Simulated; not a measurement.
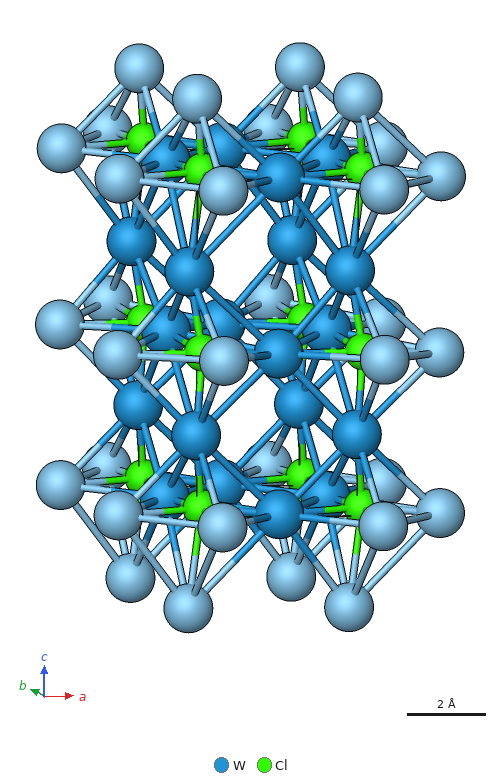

Fig. 1: The starting structure (ball-and-stick view of the cell of the calculation, set on other vectors, seen slightly off an axis; neighbours outside the cell are drawn fainter). Near neighbours in the crystal (not all of them lie inside the picture): W has 2 Cl at 1.96 to 2.60 Å and 8 W at 2.83 to 3.47 Å; Cl has 6 W at 1.96 to 2.60 Å.

**Geometry relaxation, with input and output: W3Cl (part 1 of 2)**

W3Cl (P1, 8 atoms in the cell), computed with DFT PBE, scalar-relativistic, plane waves, PAW.

The structure was made by swapping elements on the sites of another compound; it need not be a known phase. The run did not end well. It belongs to a series of runs on one base structure; here: ReO3 type (Pm-3m, No. 221); cell x2, atoms moved at random (sigma 0.15 Å) and cell strained at random (1.5 %), then relaxed without symmetry.

### Input
```yaml
crystal:
  lattice:
    - [-4.4705421024, -0.0191307724, -0.0153247539]
    - [-0.0153247539, 0.1196795797, -4.3803030526]
    - [-0.0382615447, -8.8256578886, 0.2393591593]
  atoms:
    - { symbol: W, position: [0.5159308601, -0.0250505013, 0.0158770654] }
    - { symbol: W, position: [0.4983867611, -0.0120081786, 0.5087313221] }
    - { symbol: W, position: [-0.0101196685, -0.0459137422, 0.7283564607] }
    - { symbol: W, position: [0.040504619, -0.019074964, 0.2463163327] }
    - { symbol: W, position: [0.0275456033, 0.5045278767, 0.0092810152] }
    - { symbol: W, position: [-0.0291082527, 0.5178241503, 0.4810479039] }
    - { symbol: Cl, position: [-0.0521733981, 0.0487977163, 0.021622963] }
    - { symbol: Cl, position: [0.0090334757, 0.0308976429, 0.4887669371] }
basis:
  ecutwfc: 420
kpoints:
  mp_grid: { grid: [6, 6, 4] }
hamiltonian:
  xc: pbe
scf:
  occupations: { method: gaussian, width: 0.1 }
output:
  forces: true
  stress: true
  eigenvalues: true
relax:
  adjacent_minimum: "off"
  f_tol: 0.015
  max_steps: 120
  cell: { stress_tol: 0.15 }
```

Run as:
```bash
dft run input.yaml --threads 1 --pin off --max-ram 2560MiB --backend cpu --events-out ev --progress --plain --runs-dir out
```

### Output
```
Engine: dft, x86_64-unknown-linux-gnu
Pseudopotentials: kind: paw
Pseudopotential: W, paw, valence charge 14, recommended cutoff 420 eV (normal), W.paw
Pseudopotential: Cl, paw, valence charge 7, recommended cutoff 420 eV (normal), Cl.paw
Functional definition: PBE
  parameter kappa = 0.804
  parameter beta = 0.06672455060314922
  exchange = pbe_x(kappa = kappa, mu = beta*pi^2/3)
  correlation = pbe_c(beta = beta)
Crystal: 8 atoms, lattice volume = 172.693 Å³
Basis set: ecut = 420 eV, 3399 PW (Γ), exchange–correlation on 60×60×120 points (8 copies of the dense FFT grid, shifted against one another)
Bands: 59, of which v1, the nominal top of the filled ones, is band 49 counted from 1 (48 counted from 0)
Symmetry: 1 space group operations
Space group: P1 (ITA 1), of the structure as read, at distance tolerance 5.6e-5 Å
k-points: 76 of 144 (time reversal used)
Non-local potential: W, projectors of the file, l = 0: 3, l = 1: 2, l = 2: 2, l = 3: 1
Non-local potential: Cl, projectors of the file, l = 0: 2, l = 1: 2, l = 2: 2
PAW form: soft (Blöchl's): semilocal exchange-correlation on the pseudo side does not see the compensation charge
PAW one-centre angular grid: W, 590 points (default); XC on 64 Gauss nodes
PAW one-centre angular grid: Cl, 110 points (default); XC on 64 Gauss nodes
Initial density: superposition of atomic densities (neutral atoms: chi_scale 0, normalization atom), corrected by the library's trained network
Initial wavefunctions: pseudopotential atomic-orbital guess
Functional: x = pbe(κ = 0.804, μ = 0.2195149727645171), c = pbe(β = 0.06672455060314922)
SCF iter   1: F=—  HF=-64445.948678 eV  |F-HF|=—  |Δ(HF+E_count)|=         —  Δρ=1.20e-2  dr2=2.48e-1  ethr=1.77e-3  ⟨swp⟩=7.2  Hψ=18642  notcnv=0
preconditioner: auto → LDOS  [metal: Δε(μ)=0.011 eV  Ē_g=5.165 eV  σ=0.100 eV  W_gap=0.06  n_scr=42 (ndim 8)  ℏωp=19.2 eV  f_vac=0.032  D(μ)=8.94/eV (n_scr^D=76)  β→1.0]
SCF iter   2: F=—  HF=-64445.909757 eV  |F-HF|=—  |Δ(HF+E_count)|=   3.89e-2  Δρ=4.82e-3  dr2=5.30e-2  ethr=2.53e-4  ⟨swp⟩=3.0  Hψ=9492  notcnv=0  defer=160
SCF iter   3: F=—  HF=-64445.902799 eV  |F-HF|=—  |Δ(HF+E_count)|=   6.96e-3  Δρ=1.50e-3  dr2=5.28e-3  ethr=5.41e-5  ⟨swp⟩=3.0  Hψ=8844  notcnv=0  defer=160
SCF iter   4: F=—  HF=-64445.901804 eV  |F-HF|=—  |Δ(HF+E_count)|=   9.94e-4  Δρ=4.91e-4  dr2=6.60e-4  ethr=5.39e-6  ⟨swp⟩=2.4  Hψ=7913  notcnv=0  defer=160
SCF iter   5: F=—  HF=-64445.901699 eV  |F-HF|=—  |Δ(HF+E_count)|=   1.05e-4  Δρ=1.47e-4  dr2=6.31e-5  ethr=6.73e-7  ⟨swp⟩=2.1  Hψ=6322  notcnv=0  defer=160
SCF iter   6: F=—  HF=-64445.901677 eV  |F-HF|=—  |Δ(HF+E_count)|=   2.22e-5  Δρ=4.43e-5  dr2=3.44e-6  ethr=6.44e-8  ⟨swp⟩=2.0  Hψ=6236  notcnv=0  defer=160
SCF iter   7: F=—  HF=-64445.901677 eV  |F-HF|=—  |Δ(HF+E_count)|=   6.82e-8  Δρ=1.31e-5  dr2=3.64e-7  ethr=3.51e-9  ⟨swp⟩=2.0  Hψ=6289  notcnv=0  defer=160
SCF iter   8: F=-64445.901677 eV  HF=-64445.901677 eV  |F-HF|=2.98e-8  |Δ(HF+E_count)|=   3.12e-8  Δρ=4.65e-6  dr2=4.89e-8  ethr=1.02e-10  ⟨swp⟩=11.9  Hψ=19214  notcnv=0
SCF 1 converged in 8 iterations: F = -64445.901677 eV  dr2 = 4.89e-8
  greatest PAW one-centre occupation: 0.999 electrons in one spin orbital (limit 2), on the W atom at site 2 (counted from 0), in its partial waves of l = 0
relax step   1: F+E_penalty+E_count = -64445.90167690 eV  Δ(F+E_penalty+E_count) = +0.000e0 eV  max|allowed force component| = 7.924e0 eV/Å  Δτ_max = 0.0000 Å  P = +4.436 GPa  Ω = 172.693 Å³  (8 SCF iters, dr2 threshold 1.00e-7 eV, accepted)
Crystal: 8 atoms, lattice volume = 171.686 Å³
Basis set: ecut = 420 eV, 3391 PW (Γ), exchange–correlation on 60×60×120 points (8 copies of the dense FFT grid, shifted against one another)
Initial density: handed on by an earlier stage of this run
Initial wavefunctions: those handed on with the density
iter 1 solved again at ethr=1.62e-3 eV; its pass at ethr=3.10e-3 eV (dr2=1.59e0 eV) is discarded
SCF iter   1: F=—  HF=-64448.727683 eV  |F-HF|=—  |Δ(HF+E_count)|=         —  Δρ=2.33e-2  dr2=1.60e0  ethr=1.62e-3  ⟨swp⟩=1.0  Hψ=22950  notcnv=0
preconditioner: auto → LDOS  [metal: Δε(μ)=0.003 eV  Ē_g=5.293 eV  σ=0.100 eV  W_gap=0.01  n_scr=42 (ndim 8)  ℏωp=19.3 eV  f_vac=0.029  D(μ)=8.57/eV (n_scr^D=74)  β→1.0]
SCF iter   2: F=—  HF=-64448.616730 eV  |F-HF|=—  |Δ(HF+E_count)|=   1.11e-1  Δρ=1.79e-2  dr2=1.08e0  ethr=1.62e-3  ⟨swp⟩=3.2  Hψ=9423  notcnv=0  defer=1
SCF iter   3: F=—  HF=-64448.317770 eV  |F-HF|=—  |Δ(HF+E_count)|=   2.99e-1  Δρ=3.68e-3  dr2=4.01e-2  ethr=1.10e-3  ⟨swp⟩=3.0  Hψ=8520  notcnv=0  defer=106
SCF iter   4: F=—  HF=-64448.309494 eV  |F-HF|=—  |Δ(HF+E_count)|=   8.28e-3  Δρ=1.05e-3  dr2=2.33e-3  ethr=4.09e-5  ⟨swp⟩=2.0  Hψ=6864  notcnv=0  defer=106
SCF iter   5: F=—  HF=-64448.309520 eV  |F-HF|=—  |Δ(HF+E_count)|=   2.60e-5  Δρ=3.17e-4  dr2=2.13e-4  ethr=2.37e-6  ⟨swp⟩=2.0  Hψ=6212  notcnv=0  defer=106
SCF iter   6: F=—  HF=-64448.309405 eV  |F-HF|=—  |Δ(HF+E_count)|=   1.14e-4  Δρ=1.01e-4  dr2=1.28e-5  ethr=2.18e-7  ⟨swp⟩=2.0  Hψ=6784  notcnv=0  defer=107
SCF iter   7: F=—  HF=-64448.309407 eV  |F-HF|=—  |Δ(HF+E_count)|=   1.67e-6  Δρ=2.85e-5  dr2=9.25e-7  ethr=1.31e-8  ⟨swp⟩=2.0  Hψ=6265  notcnv=0  defer=107
SCF iter   8: F=-64448.309407 eV  HF=-64448.309407 eV  |F-HF|=8.95e-9  |Δ(HF+E_count)|=   3.39e-7  Δρ=7.70e-6  dr2=7.83e-8  ethr=8.16e-10  ⟨swp⟩=11.4  Hψ=18406  notcnv=0
SCF 2 converged in 8 iterations: F = -64448.309407 eV  dr2 = 7.83e-8
relax step   2: F+E_penalty+E_count = -64448.30940747 eV  Δ(F+E_penalty+E_count) = -2.408e0 eV  max|allowed force component| = 1.858e0 eV/Å  Δτ_max = 0.1945 Å  P = +0.231 GPa  Ω = 171.686 Å³  energy of the carried Pulay correction = +2.281e-4 eV  (8 SCF iters, dr2 threshold 8.00e-7 eV, accepted)
Crystal: 8 atoms, lattice volume = 166.640 Å³
Basis set: ecut = 420 eV, 3287 PW (Γ), exchange–correlation on 60×60×120 points (8 copies of the dense FFT grid, shifted against one another)
iter 1 solved again at ethr=2.73e-3 eV; its pass at ethr=3.10e-3 eV (dr2=2.67e0 eV) is discarded
SCF iter   1: F=—  HF=-64450.422303 eV  |F-HF|=—  |Δ(HF+E_count)|=         —  Δρ=2.80e-2  dr2=2.68e0  ethr=2.73e-3  ⟨swp⟩=1.0  Hψ=25207  notcnv=0
preconditioner: auto → LDOS  [metal: Δε(μ)=0.009 eV  Ē_g=6.450 eV  σ=0.100 eV  W_gap=0.05  n_scr=42 (ndim 8)  ℏωp=20.2 eV  f_vac=0.028  D(μ)=6.29/eV (n_scr^D=48)  β→1.0]
SCF iter   2: F=—  HF=-64450.322962 eV  |F-HF|=—  |Δ(HF+E_count)|=   9.93e-2  Δρ=2.23e-2  dr2=1.86e0  ethr=2.73e-3  ⟨swp⟩=3.5  Hψ=10052  notcnv=0  defer=3
SCF iter   3: F=—  HF=-64449.814748 eV  |F-HF|=—  |Δ(HF+E_count)|=   5.08e-1  Δρ=3.65e-3  dr2=3.74e-2  ethr=1.90e-3  ⟨swp⟩=2.9  Hψ=7950  notcnv=0  defer=214
SCF iter   4: F=—  HF=-64449.808780 eV  |F-HF|=—  |Δ(HF+E_count)|=   5.97e-3  Δρ=9.72e-4  dr2=2.40e-3  ethr=3.81e-5  ⟨swp⟩=2.0  Hψ=6565  notcnv=0  defer=215
SCF iter   5: F=—  HF=-64449.808812 eV  |F-HF|=—  |Δ(HF+E_count)|=   3.25e-5  Δρ=3.31e-4  dr2=2.78e-4  ethr=2.45e-6  ⟨swp⟩=2.0  Hψ=6240  notcnv=0  defer=215
SCF iter   6: F=—  HF=-64449.808762 eV  |F-HF|=—  |Δ(HF+E_count)|=   5.04e-5  Δρ=1.07e-4  dr2=1.44e-5  ethr=2.84e-7  ⟨swp⟩=2.1  Hψ=6753  notcnv=0  defer=215
SCF iter   7: F=—  HF=-64449.808768 eV  |F-HF|=—  |Δ(HF+E_count)|=   6.04e-6  Δρ=3.13e-5  dr2=1.62e-6  ethr=1.47e-8  ⟨swp⟩=2.1  Hψ=6508  notcnv=0  defer=215
SCF iter   8: F=-64449.808769 eV  HF=-64449.808769 eV  |F-HF|=2.01e-8  |Δ(HF+E_count)|=   6.37e-7  Δρ=8.08e-6  dr2=1.27e-7  ethr=8.16e-10  ⟨swp⟩=13.2  Hψ=20601  notcnv=0
SCF 3 converged in 8 iterations: F = -64449.808769 eV  dr2 = 1.27e-7
relax step   3: F+E_penalty+E_count = -64449.80876853 eV  Δ(F+E_penalty+E_count) = -1.499e0 eV  max|allowed force component| = 2.953e0 eV/Å  Δτ_max = 0.1957 Å  P = +8.457 GPa  Ω = 166.640 Å³  energy of the carried Pulay correction = +1.390e-3 eV  (8 SCF iters, dr2 threshold 8.00e-7 eV, accepted)
Crystal: 8 atoms, lattice volume = 169.089 Å³
Basis set: ecut = 420 eV, 3313 PW (Γ), exchange–correlation on 60×60×120 points (8 copies of the dense FFT grid, shifted against one another)
iter 1 solved again at ethr=1.61e-3 eV; its pass at ethr=3.10e-3 eV (dr2=1.58e0 eV) is discarded
SCF iter   1: F=—  HF=-64451.654734 eV  |F-HF|=—  |Δ(HF+E_count)|=         —  Δρ=2.22e-2  dr2=1.60e0  ethr=1.61e-3  ⟨swp⟩=1.0  Hψ=25366  notcnv=0
preconditioner: auto → LDOS  [metal: Δε(μ)=0.011 eV  Ē_g=6.638 eV  σ=0.100 eV  W_gap=0.06  n_scr=44 (ndim 8)  ℏωp=20.2 eV  f_vac=0.035  D(μ)=6.37/eV (n_scr^D=48)  β→1.0]
SCF iter   2: F=—  HF=-64451.526229 eV  |F-HF|=—  |Δ(HF+E_count)|=   1.29e-1  Δρ=1.47e-2  dr2=7.91e-1  ethr=1.61e-3  ⟨swp⟩=3.5  Hψ=9161  notcnv=0  defer=9
SCF iter   3: F=—  HF=-64451.332016 eV  |F-HF|=—  |Δ(HF+E_count)|=   1.94e-1  Δρ=3.10e-3  dr2=3.20e-2  ethr=8.07e-4  ⟨swp⟩=2.7  Hψ=7626  notcnv=0  defer=192
SCF iter   4: F=—  HF=-64451.325213 eV  |F-HF|=—  |Δ(HF+E_count)|=   6.80e-3  Δρ=8.01e-4  dr2=1.74e-3  ethr=3.27e-5  ⟨swp⟩=2.0  Hψ=6511  notcnv=0  defer=192
SCF iter   5: F=—  HF=-64451.325275 eV  |F-HF|=—  |Δ(HF+E_count)|=   6.25e-5  Δρ=2.35e-4  dr2=1.22e-4  ethr=1.78e-6  ⟨swp⟩=2.0  Hψ=6030  notcnv=0  defer=192
SCF iter   6: F=—  HF=-64451.325283 eV  |F-HF|=—  |Δ(HF+E_count)|=   7.87e-6  Δρ=7.30e-5  dr2=8.90e-6  ethr=1.24e-7  ⟨swp⟩=2.2  Hψ=6725  notcnv=0  defer=192
SCF iter   7: F=—  HF=-64451.325287 eV  |F-HF|=—  |Δ(HF+E_count)|=   3.94e-6  Δρ=2.29e-5  dr2=1.35e-6  ethr=8.16e-10  ⟨swp⟩=13.4  Hψ=22610  notcnv=0
SCF iter   8: F=-64451.325287 eV  HF=-64451.325287 eV  |F-HF|=3.93e-10  |Δ(HF+E_count)|=   7.52e-8  Δρ=7.18e-6  dr2=1.01e-7  ethr=8.16e-10  ⟨swp⟩=5.5  Hψ=16542  notcnv=0
SCF 4 converged in 8 iterations: F = -64451.325287 eV  dr2 = 1.01e-7
  greatest PAW one-centre occupation: 0.999 electrons in one spin orbital (limit 2), on the W atom at site 1 (counted from 0), in its partial waves of l = 0
relax step   4: F+E_penalty+E_count = -64451.32528729 eV  Δ(F+E_penalty+E_count) = -1.517e0 eV  max|allowed force component| = 3.076e0 eV/Å  Δτ_max = 0.1963 Å  P = +9.231 GPa  Ω = 169.089 Å³  energy of the carried Pulay correction = +8.218e-4 eV  (8 SCF iters, dr2 threshold 8.00e-7 eV, accepted)
Crystal: 8 atoms, lattice volume = 173.519 Å³
Basis set: ecut = 420 eV, 3381 PW (Γ), exchange–correlation on 60×60×120 points (8 copies of the dense FFT grid, shifted against one another)
iter 1 solved again at ethr=6.77e-4 eV; its pass at ethr=3.10e-3 eV (dr2=6.64e-1 eV) is discarded
SCF iter   1: F=—  HF=-64453.252906 eV  |F-HF|=—  |Δ(HF+E_count)|=         —  Δρ=1.57e-2  dr2=6.73e-1  ethr=6.77e-4  ⟨swp⟩=1.0  Hψ=25290  notcnv=0
preconditioner: auto → LDOS  [metal: Δε(μ)=0.007 eV  Ē_g=6.459 eV  σ=0.100 eV  W_gap=0.04  n_scr=44 (ndim 8)  ℏωp=19.9 eV  f_vac=0.043  D(μ)=7.02/eV (n_scr^D=58)  β→1.0]
SCF iter   2: F=—  HF=-64453.208516 eV  |F-HF|=—  |Δ(HF+E_count)|=   4.44e-2  Δρ=8.56e-3  dr2=2.63e-1  ethr=6.77e-4  ⟨swp⟩=3.1  Hψ=8424  notcnv=0
SCF iter   3: F=—  HF=-64453.142333 eV  |F-HF|=—  |Δ(HF+E_count)|=   6.62e-2  Δρ=2.12e-3  dr2=1.48e-2  ethr=2.69e-4  ⟨swp⟩=2.0  Hψ=7880  notcnv=0  defer=8
SCF iter   4: F=—  HF=-64453.138893 eV  |F-HF|=—  |Δ(HF+E_count)|=   3.44e-3  Δρ=5.10e-4  dr2=8.29e-4  ethr=1.51e-5  ⟨swp⟩=2.0  Hψ=6354  notcnv=0  defer=8
SCF iter   5: F=—  HF=-64453.138891 eV  |F-HF|=—  |Δ(HF+E_count)|=   1.95e-6  Δρ=1.60e-4  dr2=5.29e-5  ethr=8.46e-7  ⟨swp⟩=2.0  Hψ=6227  notcnv=0  defer=8
SCF iter   6: F=—  HF=-64453.138999 eV  |F-HF|=—  |Δ(HF+E_count)|=   1.08e-4  Δρ=5.31e-5  dr2=6.34e-6  ethr=5.39e-8  ⟨swp⟩=2.0  Hψ=7011  notcnv=0  defer=8
SCF iter   7: F=-64453.139000 eV  HF=-64453.139000 eV  |F-HF|=4.14e-8  |Δ(HF+E_count)|=   1.27e-6  Δρ=1.52e-5  dr2=4.24e-7  ethr=8.16e-10  ⟨swp⟩=8.4  Hψ=20500  notcnv=0
SCF 5 converged in 7 iterations: F = -64453.139000 eV  dr2 = 4.24e-7
  greatest PAW one-centre occupation: 1.000 electrons in one spin orbital (limit 2), on the W atom at site 4 (counted from 0), in its partial waves of l = 0
relax step   5: F+E_penalty+E_count = -64453.13900027 eV  Δ(F+E_penalty+E_count) = -1.814e0 eV  max|allowed force component| = 1.606e0 eV/Å  Δτ_max = 0.1172 Å  P = +3.939 GPa  Ω = 173.519 Å³  energy of the carried Pulay correction = -1.859e-4 eV  (7 SCF iters, dr2 threshold 8.00e-7 eV, accepted)
Crystal: 8 atoms, lattice volume = 174.910 Å³
Basis set: ecut = 420 eV, 3421 PW (Γ), exchange–correlation on 60×60×120 points (8 copies of the dense FFT grid, shifted against one another)
iter 1 solved again at ethr=7.02e-4 eV; its pass at ethr=3.10e-3 eV (dr2=6.88e-1 eV) is discarded
SCF iter   1: F=—  HF=-64454.926215 eV  |F-HF|=—  |Δ(HF+E_count)|=         —  Δρ=1.57e-2  dr2=6.94e-1  ethr=7.02e-4  ⟨swp⟩=1.0  Hψ=25374  notcnv=0
preconditioner: auto → LDOS  [metal: Δε(μ)=0.004 eV  Ē_g=6.316 eV  σ=0.100 eV  W_gap=0.02  n_scr=42 (ndim 8)  ℏωp=19.9 eV  f_vac=0.048  D(μ)=7.36/eV (n_scr^D=60)  β→1.0]
SCF iter   2: F=—  HF=-64454.865809 eV  |F-HF|=—  |Δ(HF+E_count)|=   6.04e-2  Δρ=9.31e-3  dr2=2.75e-1  ethr=7.02e-4  ⟨swp⟩=3.6  Hψ=9110  notcnv=0
SCF iter   3: F=—  HF=-64454.796634 eV  |F-HF|=—  |Δ(HF+E_count)|=   6.92e-2  Δρ=2.22e-3  dr2=1.86e-2  ethr=2.81e-4  ⟨swp⟩=2.0  Hψ=7665  notcnv=0  defer=27
SCF iter   4: F=—  HF=-64454.793179 eV  |F-HF|=—  |Δ(HF+E_count)|=   3.46e-3  Δρ=6.52e-4  dr2=1.87e-3  ethr=1.90e-5  ⟨swp⟩=2.0  Hψ=6366  notcnv=0  defer=27
SCF iter   5: F=—  HF=-64454.793086 eV  |F-HF|=—  |Δ(HF+E_count)|=   9.24e-5  Δρ=1.82e-4  dr2=7.42e-5  ethr=1.91e-6  ⟨swp⟩=2.1  Hψ=5598  notcnv=0  defer=27
SCF iter   6: F=—  HF=-64454.793105 eV  |F-HF|=—  |Δ(HF+E_count)|=   1.89e-5  Δρ=5.77e-5  dr2=9.25e-6  ethr=7.57e-8  ⟨swp⟩=2.0  Hψ=6293  notcnv=0  defer=27
SCF iter   7: F=-64454.793106 eV  HF=-64454.793106 eV  |F-HF|=1.83e-7  |Δ(HF+E_count)|=   4.30e-7  Δρ=1.61e-5  dr2=5.69e-7  ethr=8.16e-10  ⟨swp⟩=7.9  Hψ=21705  notcnv=0
SCF 6 converged in 7 iterations: F = -64454.793106 eV  dr2 = 5.69e-7
relax step   6: F+E_penalty+E_count = -64454.79310550 eV  Δ(F+E_penalty+E_count) = -1.654e0 eV  max|allowed force component| = 1.037e0 eV/Å  Δτ_max = 0.1218 Å  P = +3.089 GPa  Ω = 174.910 Å³  energy of the carried Pulay correction = -4.969e-4 eV  (7 SCF iters, dr2 threshold 8.00e-7 eV, accepted)
Crystal: 8 atoms, lattice volume = 175.469 Å³
Basis set: ecut = 420 eV, 3417 PW (Γ), exchange–correlation on 60×60×120 points (8 copies of the dense FFT grid, shifted against one another)
iter 1 solved again at ethr=4.97e-4 eV; its pass at ethr=3.10e-3 eV (dr2=4.88e-1 eV) is discarded
```

The PBE cell relaxation behind this (8 atoms in its input) was stopped at its time limit after 13 min of wall time on one thread of Intel Xeon Platinum 8259CL (Skylake/Cascade Lake), with a peak memory of 0.78 GiB. The host was shared with other jobs. The program was a development build.
